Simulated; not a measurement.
# F on Ta(110): the work function

The potential energy of an electron, averaged over planes parallel to the surface, for a clean slab of Ta(110) and one with F on its upper face (PBE-D3(BJ)). Zero is each slab's Fermi level.

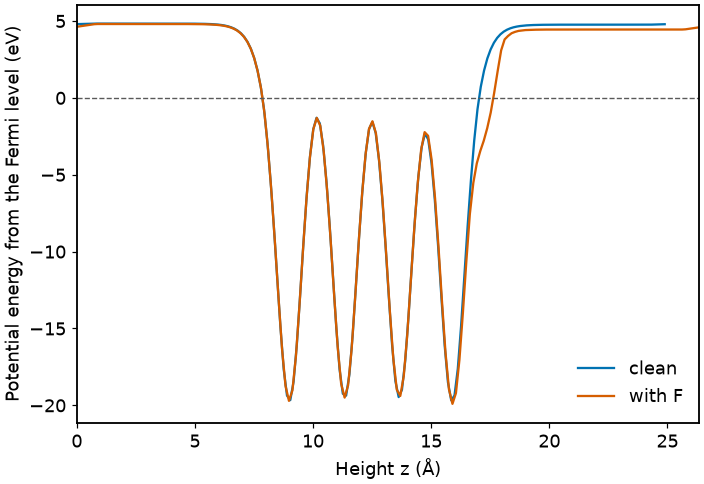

There is one F atom to 15.5 Å² of surface. F lowers the work function of the covered face from 4.76 to 4.44 eV; the bare lower face of the same slab stays at 4.80 eV. A drop means that the layer carries a dipole with its positive end outwards, of 0.03 e Å for each adsorbate. The slopes at the cell's edges are the counter-step of the dipole correction.

Unless a measurement is named, the values are calculated.

Measured cost of the runs behind these results (PBE-D3(BJ), cutoff 420 eV), all on 4 threads of Arm Neoverse N1, shared host:

| run | formula | atoms | k-mesh | wall time |
| --- | --- | --- | --- | --- |
| relaxation of atoms | Ta | 4 | 11×11×1 | 64 s |
| relaxation of atoms and DOS | Ta8F | 18 | 6×6×1 | 9.5 min |
